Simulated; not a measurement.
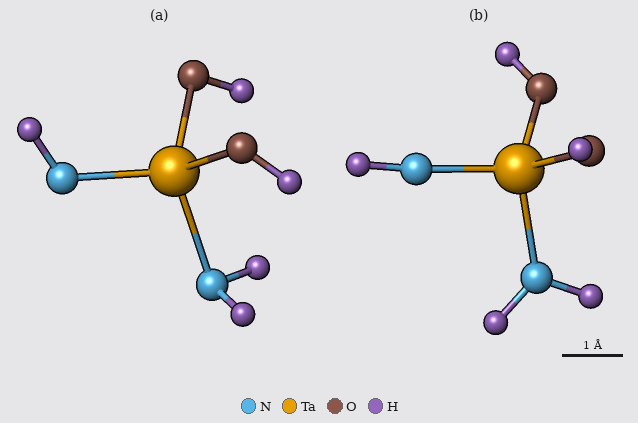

The structure of TaN$_{2}$H$_{5}$O$_{2}$ (coarse preliminary run) before (left) and after (right) a relaxation, at one scale.

The picture is a ball-and-stick view, seen from a free direction.

The start comes from a force field.

All numbers below come from RKS PBE-D4/def2-SVP. Set-up: force threshold 0.03 eV/Å; at most 200 steps.

Describe what moved and what it gained.

After 31 accepted moves (36 points after the start) the energy has fallen by 252.5 kJ/mol. The largest force component goes from 2.9 to 0.022 eV/Å. The line search rejected the trial steps at points 11, 18, 22, 25, 30 of the run, counted from 0. The atom that moves furthest after the best rigid fit is an H atom (1.31 Å). By element the largest moves are H 1.31 Å, N 0.60 Å, O 0.56 Å, Ta 0.44 Å. Near-neighbour distances that change, for instance: N–Ta 2.200 → 1.997 Å, O–Ta 2.135 → 1.934 Å, O–Ta 2.102 → 1.934 Å, N–Ta 1.917 → 1.787 Å. Among the angles between lasting bonds that change: Ta–N–H 122.4° → 175.1°, Ta–O–H 105.1° → 132.7°, Ta–O–H 108.7° → 132.6°. Among other motions, groups turn about O–Ta by about 140°, O–Ta by about 125°.

Time and hardware: a run of the calculation behind this (10 atoms in its input) needed 35 s (wall time) on 4 threads of Intel Xeon Platinum 8581C. Command: `dft run in.yaml --threads 4 --pin off --events-out ev --progress --plain --max-ram 10444MiB`. The host was shared, and the program was a development build.
